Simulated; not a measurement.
# Dielectric response of CaSe (001) films, part 5 of 5

Aim: the electronic and static ε of rocksalt CaSe (001) from films of several thicknesses in a field.

Plane-wave DFT, PBEsol, built-in PAW.

So far. Step 25 (Field on, atoms free, 16 atoms, units 8, field -0.05 …): The dipole is -0.108 e·Å, and the gap on the mesh 1.967 eV. Step 26 (Response with the atoms relaxed, 16 atoms, units 8): The induced dipole is that of a conductor 22.23 Å thick.

## Step 29: A changed input: scf.convergence.dr2_threshold = 1e-08

This step: plane-wave DFT, PBEsol, built-in PAW.

System of this step: CaSe (001), 3 units. The cell holds 6 atoms: 3 Ca and 3 Se. Its edges and angles: a = 4.186 Å, b = 4.186 Å, c = 23.920 Å, α = 90.0°, β = 90.0°, γ = 90.0°. It derives from CaSe (rocksalt CaSe). Vacuum lies along c.

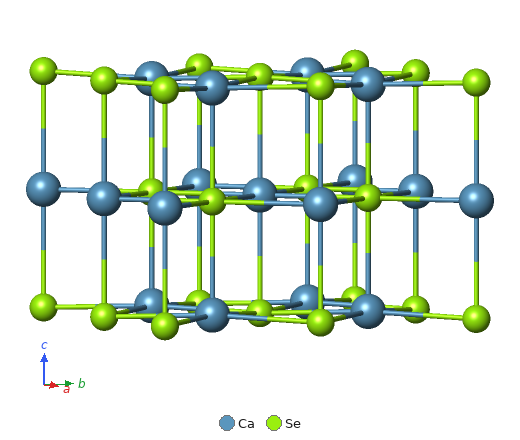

The cell of this step (calcium blue, selenium green). 2×2×1 cells are drawn. Some periodic images of atoms are drawn too.

A run with a changed input: it repeats the earlier run at 0.1 V/Å, 3 units with scf.convergence.dr2_threshold from 1e-10 to 1e-08.

Contents of input.yaml:

```yaml
crystal:
  lattice:
    - [4.18607214, 0.0, 0.0]
    - [0.0, 4.18607214, 0.0]
    - [0.0, 0.0, 23.92]
  atoms:
    - { symbol: Ca, position: [0.5, 0.5, 0.3809517997] }
    - { symbol: Se, position: [0.0, 0.0, 0.3760638061] }
    - { symbol: Ca, position: [0.0, 0.0, 0.4999999921] }
    - { symbol: Se, position: [0.5, 0.5, 0.5000000036] }
    - { symbol: Ca, position: [0.5, 0.5, 0.6190481878] }
    - { symbol: Se, position: [0.0, 0.0, 0.6239362108] }
kpoints:
  mp_grid: { grid: [6, 6, 1] }
hamiltonian:
  xc: pbesol
scf:
  occupations: { method: fixed }
  convergence: { dr2_threshold: 1.0e-08 }
efield:
  axis: 3
  dipole_correction: true
  ramp_position: 0.97
  ramp_width: 0.06
  amplitude: 0.1
output:
  write_potential: true
  write_density: true
  volumetric_format: npy
```

Run with:

```bash
$ dft run input.yaml --threads 4 --pin off --max-ram 8192MiB --backend cpu --events-out ev --progress --plain --runs-dir out
```

Numbers of over 12 decimals in the logs are rounded to 6 here.

Log:

```text
[...]
Crystal: 6 atoms, lattice volume = 419.155 Å³
Basis set: ecut = 420 eV, 8103 PW (Γ)
Bands: 47, of which v1, the nominal top of the filled ones, is band 39 counted from 1 (38 counted from 0)
Symmetry: 8 space group operations
k-points: 10 of 36
[...]
SCF iter   1: F=—  HF=-21666.211348 eV  |F-HF|=—  |Δ(HF+E_count)|=         —  Δρ=1.78e-2  dr2=3.85e0  ethr=3.10e-3  p=0.088 e·Å  D=3.80e-2 V/Å  ΔV_dip=-0.91 eV  dr2_dipole=9.63e-4  V_vac-E_F(+/−)=8.90/7.62 eV  ⟨swp⟩=6.6  Hψ=1907  notcnv=0  defer=56
[...]
SCF iter  11: F=-21665.136893 eV  HF=-21665.136893 eV  |F-HF|=7.59e-9  |Δ(HF+E_count)|=   2.36e-8  Δρ=6.85e-7  dr2=1.41e-9  ethr=1.28e-11  p=0.076 e·Å  D=3.28e-2 V/Å  ΔV_dip=-0.78 eV  dr2_dipole=1.43e-12  V_vac-E_F(+/−)=5.44/4.04 eV  ⟨swp⟩=25.0  Hψ=2638  notcnv=0
SCF 1 converged in 11 iterations: F = -21665.136893 eV  dr2 = 1.41e-9
[...]
SCF converged after 11 iterations
[...]
Free energy (F): -21665.136893 eV
[...]
Internal energy: -21665.136893 eV  (E = F + TS)
E sigma→0 (E₀):  -21665.136893 eV
Fermi energy:    -0.430218 eV
Dipole field:    D = 0.032783 V/Å  (p = 0.075938 e·Å, saw-weighted, corrected)
Work function:   not extracted (applied field tilts the vacuum); planar V_es + V_field profile in the machine report
[...]
--- Band table (eV; the first three rows and the last of 10) ---
  k-point 0: bands = [... 35 lower, -0.6847, -0.6847, -0.4302, -0.4302, 1.7127, 2.3116, 2.5191, 3.0344, ... 4 higher]
  k-point 1: bands = [... 35 lower, -1.1623, -0.9032, -0.8735, -0.6796, 2.3426, 2.7747, 2.9185, 3.2773, ... 4 higher]
  k-point 2: bands = [... 35 lower, -1.3221, -1.2017, -1.1480, -1.0830, 3.1396, 3.3472, 3.6686, 3.9092, ... 4 higher]
  k-point 9: bands = [... 35 lower, -1.5733, -1.5733, -1.2457, -0.7911, 2.0677, 2.0677, 3.6544, 3.6544, ... 4 higher]
```

The job ended after 6.8 s (4 threads of Arm Neoverse V1, shared host; peak memory 0.8 GiB; 26 s of CPU time).

This step gave:

```
gap on the k-mesh       : 2.143 eV
dipole along the normal : 0.07594 e·Å
```

```
                     quantity  this run  earlier run  difference
dipole along the normal (e·Å)   0.07594      0.07594     -1.4e-6
       gap on the k-mesh (eV)     2.143        2.143     -1.3e-6
```

Nothing in the table moves by 0.01 in its unit (for the dipole 0.5 % and 5e-5 e·Å). The run took 11 SCF cycles against 13.

## Step 30: Varying the input

Another changed input: it repeats the earlier run at 0.1 V/Å, 3 units with basis.ecutrho_ratio to 4 and kpoints.mp_grid.grid from [6, 6, 1] to [9, 9, 1].

input.yaml, as its differences from that of step 29:

```diff
@@ -13,3 +13,3 @@
 kpoints:
-  mp_grid: { grid: [6, 6, 1] }
+  mp_grid: { grid: [9, 9, 1] }
 hamiltonian:
@@ -18,3 +18,3 @@
   occupations: { method: fixed }
-  convergence: { dr2_threshold: 1.0e-08 }
+  convergence: { dr2_threshold: 1.0e-10 }
 efield:
@@ -29 +29,3 @@
   volumetric_format: npy
+basis:
+  ecutrho_ratio: 4
```

Log:

```text
[...]
Crystal: 6 atoms, lattice volume = 419.155 Å³
Basis set: ecut = 420 eV, 8103 PW (Γ)
Bands: 47, of which v1, the nominal top of the filled ones, is band 39 counted from 1 (38 counted from 0)
Symmetry: 8 space group operations
k-points: 15 of 81
[...]
SCF iter   1: F=—  HF=-21666.211746 eV  |F-HF|=—  |Δ(HF+E_count)|=         —  Δρ=1.78e-2  dr2=3.85e0  ethr=3.10e-3  p=0.088 e·Å  D=3.80e-2 V/Å  ΔV_dip=-0.91 eV  dr2_dipole=9.63e-4  V_vac-E_F(+/−)=8.90/7.62 eV  ⟨swp⟩=7.2  Hψ=2993  notcnv=0  defer=83
[...]
SCF iter  13: F=-21665.138267 eV  HF=-21665.138267 eV  |F-HF|=7.28e-12  |Δ(HF+E_count)|=   1.98e-9  Δρ=3.18e-8  dr2=3.51e-12  ethr=1.00e-12  p=0.076 e·Å  D=3.28e-2 V/Å  ΔV_dip=-0.78 eV  dr2_dipole=4.46e-15  V_vac-E_F(+/−)=5.45/4.04 eV  ⟨swp⟩=25.9  Hψ=4047  notcnv=0
SCF 1 converged in 13 iterations: F = -21665.138267 eV  dr2 = 3.51e-12
[...]
SCF converged after 13 iterations
[...]
Free energy (F): -21665.138267 eV
[...]
Internal energy: -21665.138267 eV  (E = F + TS)
E sigma→0 (E₀):  -21665.138267 eV
Fermi energy:    -0.430838 eV
Dipole field:    D = 0.032783 V/Å  (p = 0.075939 e·Å, saw-weighted, corrected)
Work function:   not extracted (applied field tilts the vacuum); planar V_es + V_field profile in the machine report
[...]
--- Band table (eV; the first three rows and the last of 15) ---
  k-point 0: bands = [... 35 lower, -0.6854, -0.6854, -0.4308, -0.4308, 1.7126, 2.3115, 2.5190, 3.0344, ... 4 higher]
  k-point 1: bands = [... 35 lower, -0.8613, -0.8171, -0.7765, -0.5528, 2.0317, 2.5722, 2.7362, 3.2230, ... 4 higher]
  k-point 2: bands = [... 35 lower, -1.3128, -0.9870, -0.9736, -0.8233, 2.6877, 2.9318, 3.1288, 3.4049, ... 4 higher]
  k-point 14: bands = [... 35 lower, -1.6949, -1.5551, -1.1933, -0.8377, 2.1027, 2.2021, 3.6662, 3.6796, ... 4 higher]
```

Wall time 13 s (4 threads); peak memory 0.89 GiB; 51 s of CPU time.

```
                     quantity  this run  earlier run  difference
dipole along the normal (e·Å)   0.07594      0.07594     -1.7e-7
       gap on the k-mesh (eV)     2.143        2.143      5.1e-4
```

Nothing in the table moves by 0.01 in its unit (for the dipole 0.5 % and 5e-5 e·Å).

## Step 31: Summary of results

```json
{
 "electronic ε from the thickness series": "5.78",
 "static ε from the thickness series": "11.0",
 "local electronic ε, middle of 8 units": "5.83"
}
```

In words: The films give an electronic ε of 5.78 and a static ε of 11.0. The slope of the series and the field inside the thickest film give 5.78 and 5.83, in agreement. Ions raise ε from 5.78 to 11.0. The in-plane lattice constants are held at typed bulk values. Semilocal functionals tend to overestimate the electronic ε a little.

[Logs are printed without paths, hosts, clocks, repeated set-up lines and the standing remarks that a program may print on its own settings, such as how far it seeks lower states.]

[Hosts, paths, dates, database ids (printed as entryN), source tags and the programs' standing remarks are cut or masked in the printed files.]

[Maps of the electrostatic potential energy from the program leave out the sawtooth potential of an applied field or a dipole correction, so their vacuum need not be flat; planar profiles and work functions include it.]
